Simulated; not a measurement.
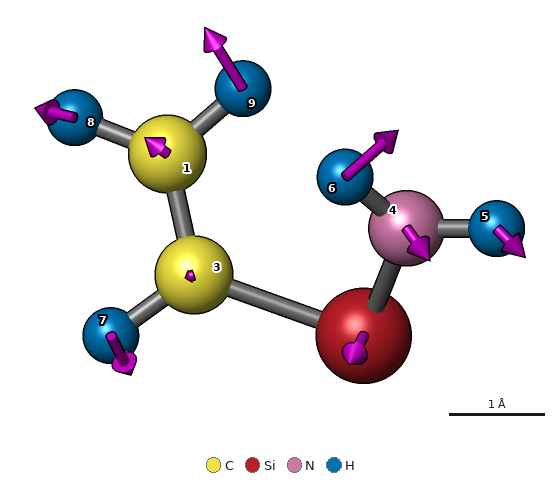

This is a relaxation of C2H5NSi. The starting structure is drawn; purple arrows show the displacements, 5 times their true length. The two geometries are superimposed by the best rigid fit.

Style: ball-and-stick. Shown at a tilt.



These are results of RKS PBE-D4/def2-SVP, not measurements. Set-up: force threshold 0.03 eV/Å; at most 250 steps.

Atoms of which element are displaced furthest, and by how much?

Answer. Hydrogen: up to 0.17 Å, against 0.12 Å for silicon.

What happened in the run?

Answer. An H atom moves most after the best rigid fit: 0.17 Å. By element the largest moves are H 0.17 Å, Si 0.12 Å, N 0.10 Å, C 0.07 Å. Near-neighbour distances that change, for instance: C–H 1.060 → 1.106 Å, C–C 1.307 → 1.353 Å, N–Si 1.763 → 1.736 Å, C–Si 1.901 → 1.919 Å. Among the angles between lasting bonds that change: Si–C–H 124.3° → 117.8°, C–C–H 117.6° → 121.7°, C–C–H 112.9° → 116.9°. The energy falls by 22.7 kJ/mol in 8 geometry steps. The largest force component goes from 2.3 to 0.012 eV/Å. The run took 15 s on 2 threads of Arm Neoverse V1, with other jobs on the host.
